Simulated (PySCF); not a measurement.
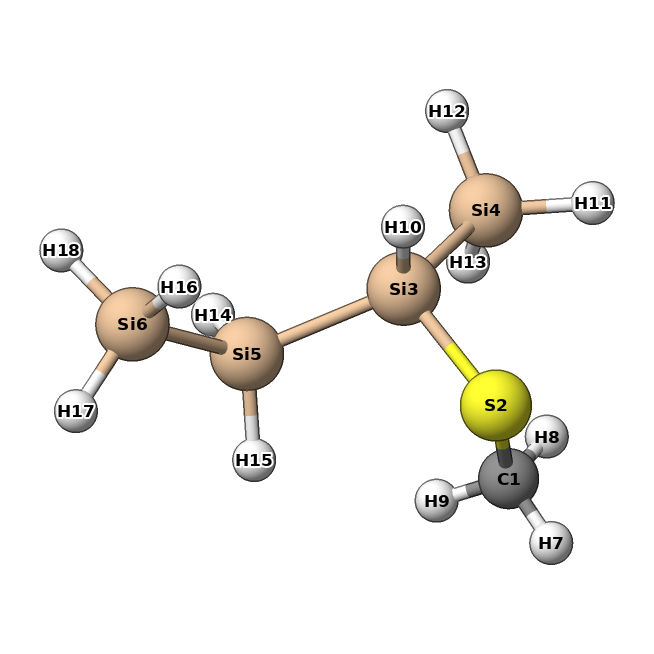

Every bond is drawn as one stick. The geometry was computed by an optimisation with GFN2-xTB. No frequency run is at hand to confirm it as a minimum. Computed with PBE0/pcSseg-1 (PySCF 2.14.0).

List the Mayer bond orders of C1–S2, S2–Si3, Si3–Si4, Si3–Si5, Si5–Si6 (bonds between heavy atoms, one of each equivalent set).

```csv
bond,Mayer order,length (Å)
C1–S2,1.00,1.817
S2–Si3,0.94,2.177
Si3–Si4,0.86,2.329
Si3–Si5,0.81,2.339
Si5–Si6,0.88,2.318
```

The geometry is semi-empirical. Around Si such bond lengths and angles can be off by a tenth of an ångström or more and by several degrees, and values that hang on the shape move with them.

Timing: the PBE0/pcSseg-1 NMR shielding run behind this (18 atoms in its input) took 31 s of wall time on one thread of Arm Neoverse V1, with a peak memory of 0.9 GiB. The host was shared with other jobs, which can slow a run.
